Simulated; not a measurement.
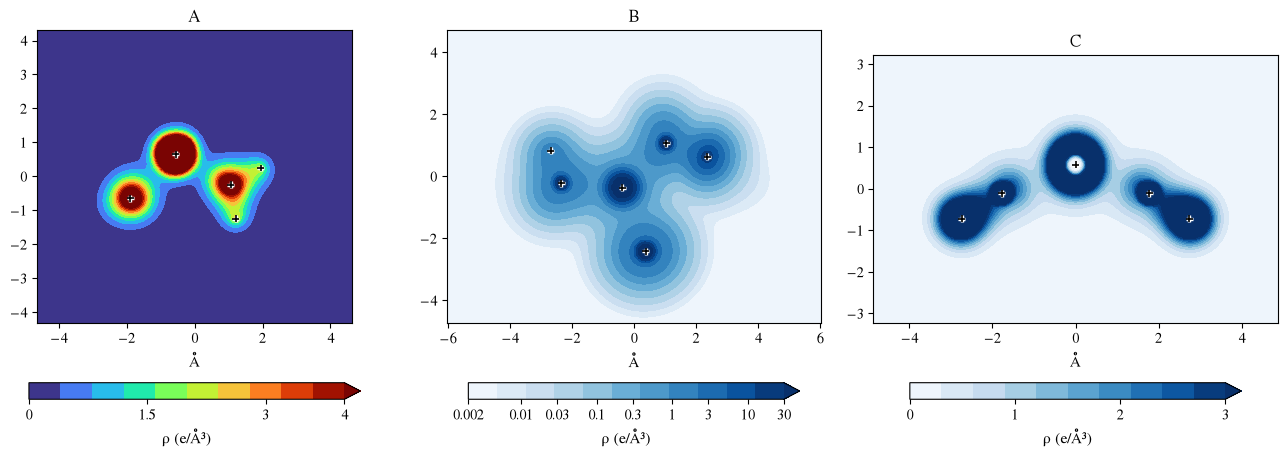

The total electron density of 3 systems, each on a plane through atoms (crosses mark nuclei in the plane).

Level of theory: isolated molecule in a Gaussian basis; Kohn-Sham density functional theory, functional PBE0.

System 1: C4O4Ru, the plane of atoms C1, Ru9 and C4. Geometry: PBE0-D4/def2-SVP; core potentials replace the inner electrons of Ru.

```xyz
9

C     1.4647   -0.7039   -0.8432
C    -1.2580   -0.6815   -1.4039
C     0.9862    1.3797    0.9337
C    -1.2944   -0.1611    1.3267
O     2.3603   -1.3602   -1.1244
O    -1.9674   -1.0596   -2.2116
O     1.5729    2.1921    1.4761
O    -1.9022   -0.5216    2.2281
Ru   -0.0765    0.1386   -0.1066
```

System 2: BrH6N3Ti (SMILES [NH2][Ti]([NH2])([NH2])[Br]), the plane of atoms Ti5, N2 and H7. Geometry: PBE0-D4/def2-SVP.

```xyz
11

Br    1.3057    2.4693    0.4451
N    -1.5404    0.6021   -0.5212
N     0.1207   -0.6529    1.6146
N     1.0777   -0.6496   -1.2104
Ti    0.2018    0.3677    0.0687
H    -2.1728    1.2695   -0.0828
H    -1.9608    0.2135   -1.3600
H     0.9278   -0.7719    2.2246
H    -0.7089   -1.0532    2.0421
H     1.4015   -0.2485   -2.0890
H     1.4129   -1.6029   -1.1108
```

System 3: C3H8ClGaO (SMILES CO[CH2][Ga]([CH3])[Cl]), the plane of atoms C2, Ga5 and C3. Geometry: B3LYP-D3(BJ)/def2-SVP.

```json
{"atom": "C", "x (Å)": "1.4219", "y (Å)": "-1.3464", "z (Å)": "-2.3065"}
{"atom": "C", "x (Å)": "-0.0706", "y (Å)": "-1.4124", "z (Å)": "-0.4956"}
{"atom": "C", "x (Å)": "-0.1908", "y (Å)": "1.2582", "z (Å)": "1.9337"}
{"atom": "Cl", "x (Å)": "-0.0376", "y (Å)": "2.0053", "z (Å)": "-1.4768"}
{"atom": "Ga", "x (Å)": "-0.0813", "y (Å)": "0.5012", "z (Å)": "0.1154"}
{"atom": "O", "x (Å)": "0.1168", "y (Å)": "-1.6143", "z (Å)": "-1.8701"}
{"atom": "H", "x (Å)": "1.7119", "y (Å)": "-0.2939", "z (Å)": "-2.1143"}
{"atom": "H", "x (Å)": "2.1633", "y (Å)": "-2.0097", "z (Å)": "-1.8143"}
{"atom": "H", "x (Å)": "1.4572", "y (Å)": "-1.5219", "z (Å)": "-3.3910"}
{"atom": "H", "x (Å)": "0.6641", "y (Å)": "-1.9858", "z (Å)": "0.1109"}
{"atom": "H", "x (Å)": "-1.0647", "y (Å)": "-1.8167", "z (Å)": "-0.2358"}
{"atom": "H", "x (Å)": "-1.0131", "y (Å)": "1.9888", "z (Å)": "1.9815"}
{"atom": "H", "x (Å)": "-0.3441", "y (Å)": "0.4865", "z (Å)": "2.7026"}
{"atom": "H", "x (Å)": "0.7458", "y (Å)": "1.7964", "z (Å)": "2.1527"}
```

Match each panel to its system.

Answer. Panel A is system 2, BrH6N3Ti: the plane holds N, Ti and H. Ti–N (1.85 Å): the density is about 1 e/Å³ at the midpoint. Panel B is system 3, C3H8ClGaO: the plane holds C, Cl, Ga, O and H. C–O (1.40 Å): the density is about 2.1 e/Å³ at the midpoint, with its minimum of 1.8 e/Å³ about 0.5 Å from C. Panel C is system 1, C4O4Ru: the plane holds C, O and Ru. C–O (1.15 Å): ρ at the midpoint is about 3.9 e/Å³.

Run times: 3 timed runs behind this (inputs of 9 to 14 atoms) took 13 to 17 s of wall time each, on 2 threads of Arm Neoverse N1 or Arm Neoverse V1. Launch command of the longest: `dft run input.yaml --threads 2 --pin off --max-ram 6090MiB --events-out events.jsonl --progress --plain --runs-dir runs`. The hosts were shared, so the times are rough. The program was a development build.
